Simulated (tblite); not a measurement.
## Frequency calculation, with input and output: C$_{5}$H$_{6}$O$_{2}$SSi

System: C$_{5}$H$_{6}$O$_{2}$SSi.
Method: GFN2-xTB harmonic vibrations, gas phase (tblite 0.8.0).

It belongs to a series of runs on one base structure; here: H replaced by SiH3.

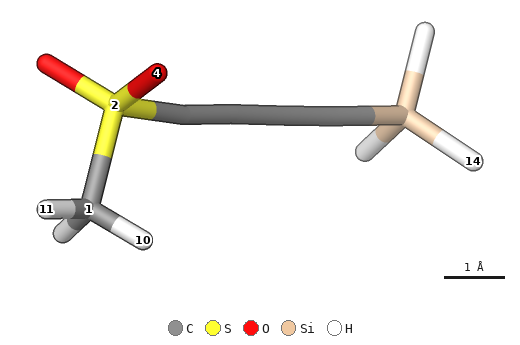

Figure 1. The structure as given in the input (stick view, seen at a tilt; atoms are numbered from 1 in the order of the input). Bond lengths as drawn: C–C 1.21 to 1.36 Å, C–H 1.08 Å, C–S 1.75 to 1.81 Å, C–Si 1.85 Å, H–Si 1.46 Å and O–S 1.43 Å.

Input
```
{"job": {"kind": "ir", "xc": "GFN2-xTB", "basis": "xTB"}, "charge": 0, "multiplicity": 1}
C      3.325722    -1.161354     0.548572
S      2.725989     0.531206     0.798449
O      2.834566     0.878976     2.185941
O      3.309282     1.396877    -0.185549
C      1.029702     0.366853     0.423318
C     -0.158225     0.375935     0.187134
C     -1.487209     0.346287    -0.086096
C     -2.676508     0.330677    -0.328064
Si    -4.491027     0.341892    -0.690642
H      3.142634    -1.441127    -0.481522
H      4.388944    -1.171687     0.758574
H      2.800111    -1.815261     1.233385
H     -4.968075     1.710208    -0.490817
H     -4.656269    -0.090022    -2.079295
H     -5.124050    -0.591469     0.242251
```

The first line tells a small driver script what to run in tblite; the rest is the geometry in Å.

Run on 1 CPU thread, shared host.

Launched with:
```bash
OMP_NUM_THREADS=1 python <driver script> task.json out
```

Log
```
mode    cm-1     km/mol
  1     -11.8      0.33
  2      42.9      4.79
  3      44.2      0.04
  4     103.2      3.89
  5     103.8      0.85
  6     121.3      0.56
  7     210.9      0.87
  8     212.9      0.50
  9     242.9      9.04
 10     280.4      0.94
 11     335.7      0.48
 12     417.4     15.55
 13     425.5      0.03
 14     426.5      5.81
 15     454.0    115.29
 16     482.8    108.17
 17     531.4     82.32
 18     534.8     82.10
 19     636.1    127.31
 20     708.9    358.55
 21     774.7    180.96
 22     775.3    170.64
 23     779.5    696.68
 24     852.2    125.03
 25     861.0     11.42
 26    1109.5    354.76
 27    1145.9     39.72
 28    1263.6    491.79
 29    1273.4     35.92
 30    1422.3      8.91
 31    1431.4     11.62
 32    2224.6    116.36
 33    2265.0    390.84
 34    2268.3    349.39
 35    2276.2     35.14
 36    2280.1    142.22
 37    3061.0      0.64
 38    3076.9      1.81
 39    3084.3      3.86
```

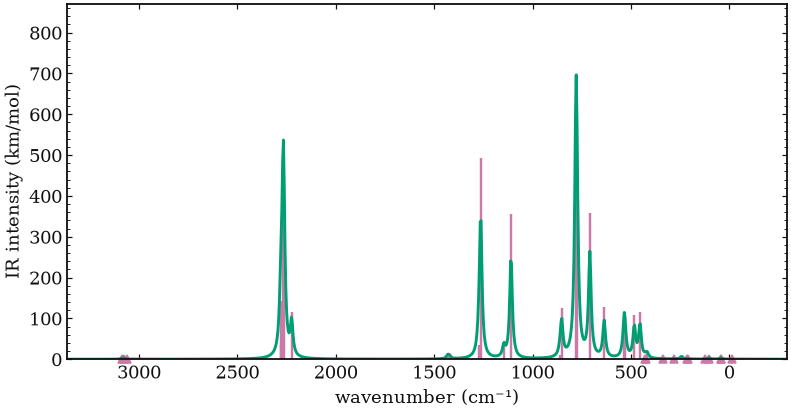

Figure 2. Harmonic infrared spectrum, unscaled: sticks (degenerate modes added up, dark ones marked on the axis) with a Lorentzian envelope of 16 cm⁻¹ full width, scaled to the tallest stick; imaginary modes are drawn at negative wavenumbers. 39 modes from 12i to 3084 cm⁻¹, 1 imaginary beyond 8i (12i cm⁻¹): not a clean minimum; so soft a mode can be a shallow saddle, an incomplete relaxation or noise of the force constants. The strongest line is at 780 cm⁻¹ (697 km/mol).

Key numbers

| quantity | value |
| --- | --- |
| outcome | converged |
| total energy | −726.7512 eV |
| zero-point energy | 55.0970 kcal/mol |
| wall time | 0.64 s |
| peak memory | 0.18 GiB |

Hardware used: one thread of Arm Neoverse V1. The machine was shared with other jobs.
